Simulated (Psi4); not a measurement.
# ICl (iodine monochloride) at MP3/def2-TZVP (core potential)

Aim: the vertical ionisation energy of ICl (iodine monochloride) at MP3/def2-TZVP (core potential), from 2 runs. 

Program for the calculation: Psi4 1.11.

**1. The structure to begin with**

ICl has 2 atoms, charge 0, and is taken as a singlet. As SMILES, `ClI`. The coordinates come from a PBE0-D4/def2-TZVP relaxation.

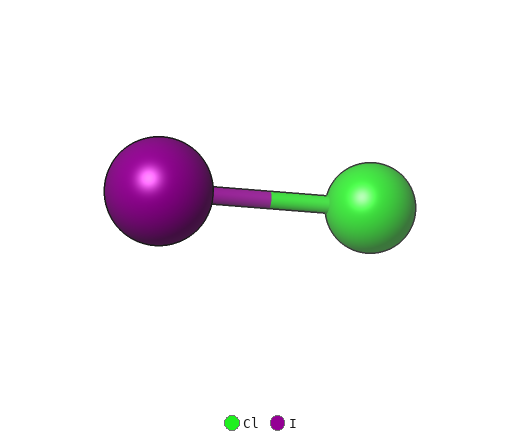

Viewed from a chosen angle; chlorine green, iodine purple.

**2. A single-point energy at MP3/def2-TZVP (core potential)**

The input, cli.xyz:

```xyz
2
ClI
Cl     0.000000     0.000000    -0.002580
I      0.000000     0.000000     2.309100
```

The input, job.py:

```python
import psi4

psi4.set_memory(1600000000)
psi4.set_num_threads(1)
psi4.set_output_file('output.dat', False)

with open('cli.xyz') as f:
    atoms = ''.join(f.readlines()[2:])
m = psi4.geometry('0 1\n' + atoms + 'symmetry c1')

psi4.set_options({
    'basis': 'def2-TZVP',
    'puream': True,
    'e_convergence': 1e-09,
    'd_convergence': 1e-08,
    'scf_type': 'pk',
    'num_frozen_docc': 9,
    'mp_type': 'conv',
})

e, wfn = psi4.energy('mp3', return_wfn=True)
print(f'total energy {e:.8f} hartree = {e * 27.211386:.5f} eV')
```

Launch:

```sh
$ python job.py
```

output.dat:

```text
[...]
    !!!  WARNING: ECP capability is in beta. Please check occupations closely.  !!!
[...]
  Running in c1 symmetry.
[...]
  Nuclear repulsion =   97.288688112000813
[...]
  Multiplicity = 1
[...]
  Nalpha       = 21
  Nbeta        = 21
[...]
    Number of basis functions: 87
[...]
   @RHF iter   1:  -756.09956721102856   -2.91387e+00   5.35911e-03 DIIS/ADIIS
[...]
   @RHF iter  11:  -756.16562294581536   -8.64020e-12   4.60527e-09 DIIS
[...]
    Orbital Energies [Eh]
    ---------------------
    Doubly Occupied:
       1A   -104.861428     2A    -10.587958     3A     -8.054657
       4A     -8.052790     5A     -8.052790     6A     -7.785066
       7A     -5.643181     8A     -5.627749     9A     -5.627749
      10A     -2.339604    11A     -2.332691    12A     -2.332691
      13A     -2.315670    14A     -2.315670    15A     -1.119251
      16A     -0.888836    17A     -0.531806    18A     -0.511018
      19A     -0.511018    20A     -0.386105    21A     -0.386105
[...]
  @RHF Final Energy:  -756.16562294581536
   => Energetics <=
    Nuclear Repulsion Energy =             97.2886881120008127
    One-Electron Energy =               -1346.3809549661034453
    Two-Electron Energy =                 492.9266439082873603
    Total Energy =                       -756.1656229458153575
[...]
 Multipole Moments:
 ------------------------------------------------------------------------------------
     Multipole            Electronic (a.u.)      Nuclear  (a.u.)        Total (a.u.)
 ------------------------------------------------------------------------------------
 L = 1.  Multiply by 2.5417464519 to convert [e a0] to [Debye]
 Dipole X            :          0.0000000            0.0000000            0.0000000
 Dipole Y            :          0.0000000            0.0000000            0.0000000
 Dipole Z            :         35.1484382          -34.6282319            0.5202063
 Magnitude           :                                                    0.5202063
[...]
	SCS-MP2 Total Energy (a.u.)        :  -756.78263653034503
	SOS-MP2 Total Energy (a.u.)        :  -756.75183341067827
[...]
	SOS-PI-MP2 Total Energy (a.u.)     :  -756.79692652336007
[...]
	MP2 Total Energy (a.u.)            :  -756.84424276967866
[...]
	SCS-MP3 Total Energy (a.u.)        :  -756.77832804868899
[...]
	MP3 Total Energy (a.u.)            :  -756.82700884305461
[...]
```

Standard output:

```text
total energy -756.82700884 hartree = -20594.31187 eV
```

Run time: 5.1 s. Hardware: 1 thread of Intel Xeon 6975P-C (Granite Rapids), shared host; peak memory 0.54 GiB.

**3. The doublet cation**

The input, run_ase.py:

```python
import numpy as np
from ase.calculators.psi4 import Psi4
from ase import Atoms

a = Atoms(['Cl', 'I'], positions=[
    [0.000000, 0.000000, -0.002580],
    [0.000000, 0.000000, 2.309100],
])
calc = Psi4(atoms=a, method='mp3', basis='def2-TZVP', memory='1600MB', num_threads=1, charge=1, multiplicity=2, label='psi4-calc', reference='uhf')
calc.psi4.set_options({'puream': True, 'e_convergence': 1e-09, 'd_convergence': 1e-08, 'scf_type': 'pk', 'num_frozen_docc': 9, 'maxiter': 100, 'mp_type': 'conv'})
a.calc = calc

print(f'energy: {a.get_potential_energy():.6f} eV')
```

Launch:

```sh
$ python run_ase.py
```

psi4-calc.dat:

```text
[...]
    !!!  WARNING: ECP capability is in beta. Please check occupations closely.  !!!
[...]
  Running in c1 symmetry.
[...]
  Nuclear repulsion =   97.288688112000784
[...]
  Multiplicity = 2
[...]
  Nalpha       = 21
  Nbeta        = 20
[...]
    Number of basis functions: 87
[...]
   @UHF iter   1:  -755.76524795644627   -2.57990e+00   4.21730e-03 DIIS/ADIIS
[...]
   @UHF iter  17:  -755.81267354075260   -3.29692e-12   6.14480e-09 DIIS
[...]
   @S^2 Observed:                7.664606016E-01
[...]
    Orbital Energies [Eh]
    ---------------------
    Alpha Occupied:
       1A   -105.121175     2A    -10.844913     3A     -8.311947
       4A     -8.309193     5A     -8.308621     6A     -8.103665
       7A     -5.961506     8A     -5.953085     9A     -5.938172
      10A     -2.656535    11A     -2.655518    12A     -2.639442
      13A     -2.636968    14A     -2.632651    15A     -1.374766
      16A     -1.198263    17A     -0.789969    18A     -0.784743
      19A     -0.759084    20A     -0.695038    21A     -0.657613
    Alpha Virtual:
      22A     -0.247008    23A      0.034752    24A      0.034827
      25A      0.053263    26A      0.058565    27A      0.061912
[...]
  @UHF Final Energy:  -755.81267354075260
   => Energetics <=
    Nuclear Repulsion Energy =             97.2886881120007843
    One-Electron Energy =               -1334.4977394688764889
    Two-Electron Energy =                 481.3963778161231062
    Total Energy =                       -755.8126735407527121
  UHF NO Occupations:
  HONO-2 :   19  A 1.9970653
  HONO-1 :   20  A 1.9966323
[...]
 Multipole Moments:
 ------------------------------------------------------------------------------------
     Multipole            Electronic (a.u.)      Nuclear  (a.u.)        Total (a.u.)
 ------------------------------------------------------------------------------------
 L = 1.  Multiply by 2.5417464519 to convert [e a0] to [Debye]
 Dipole X            :          0.0000000            0.0000000            0.0000000
 Dipole Y            :         -0.0000000            0.0000000           -0.0000000
 Dipole Z            :         35.0107726          -34.6282319            0.3825407
 Magnitude           :                                                    0.3825407
[...]
	SCS-MP2 Total Energy (a.u.)        :  -756.40438584891854
	SOS-MP2 Total Energy (a.u.)        :  -756.37457253153366
[...]
	SOS-PI-MP2 Total Energy (a.u.)     :  -756.41779553082449
[...]
	MP2 Total Energy (a.u.)            :  -756.46401248368829
[...]
	SCS-MP3 Total Energy (a.u.)        :  -756.40096837540023
[...]
	MP3 Total Energy (a.u.)            :  -756.45034258961505
[...]
```

On the terminal:

```text
energy: -20584.062280 eV
```

Run time: 9 s. Hardware: 1 thread of Intel Xeon 6975P-C (Granite Rapids), shared host; peak memory 0.61 GiB.

**4. Outcome**

Level: MP3/def2-TZVP (core potential), 9 core orbitals frozen.

| quantity | value |
| --- | --- |
| singlet ICl: total energy | -756.82701 Eh |
| singlet ICl: HOMO energy (Hartree–Fock orbitals) | -10.51 eV |
| singlet ICl: LUMO energy (Hartree–Fock orbitals) | 0.11 eV |
| singlet ICl: HOMO–LUMO gap (Hartree–Fock orbitals) | 10.62 eV |
| singlet ICl: correlation energy (9 core orbitals frozen) | -661.4 mEh |
| doublet cation: total energy | -756.45034 Eh |
| doublet cation: HOMO energy (Hartree–Fock orbitals) (highest over α and β) | -17.53 eV |
| doublet cation: LUMO energy (Hartree–Fock orbitals) (lowest over α and β) | -8.69 eV |
| doublet cation: correlation energy (9 core orbitals frozen) | -637.7 mEh |
| doublet cation: ⟨S²⟩ of the reference determinant | 0.766 |
| vertical ionisation energy (to the doublet cation) | 10.250 eV |

**Reading.** Removing an electron at fixed nuclei costs 10.25 eV (989 kJ/mol).
